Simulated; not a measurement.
# 1T-SbSBr 3 layers: electron bands

1T-SbSBr 3 layers; a = 3.874 Å in the plane. The bands below were computed with PBEsol (a plane-wave cutoff of 420 eV and 12 × 12 × 1 k-points). Zero is the top of the valence band.

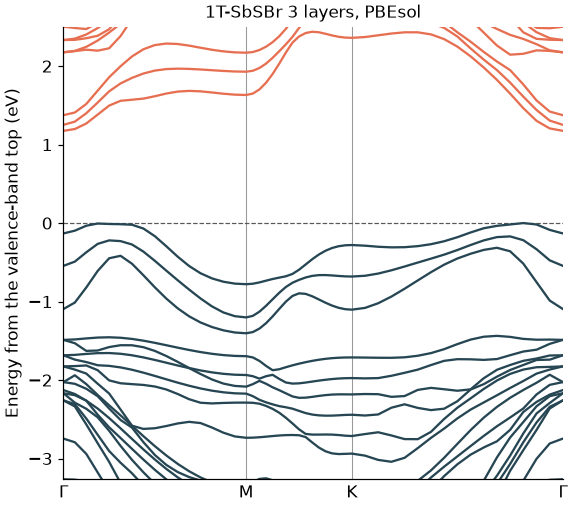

On the lines shown, the highest filled state is between Γ and K (about 19 % of the way from Γ), the lowest empty one at Γ. That makes an indirect gap of 1.17 eV. Vertical transitions start at 1.29 eV, between Γ and K (about 6 % of the way from Γ). Another maximum, between Γ and M (about 19 % of the way from Γ), lies only 6 meV lower. PBEsol as a rule gives too small a gap, so the measured one is probably larger. Spin–orbit coupling is left out.

```
point  highest filled (eV)  lowest empty (eV)  difference (eV)
    Γ                −0.13               1.17             1.31
    M                −0.78               1.63             2.41
    K                −0.28               2.36             2.64
```

Run time: 18 s on 4 threads of AMD EPYC 9R45 (Zen 5), shared host (SCF, bands and DOS, PBEsol-D3(BJ), SbSBr, 9 atoms, k-mesh 12×12×1, cutoff 420 eV).
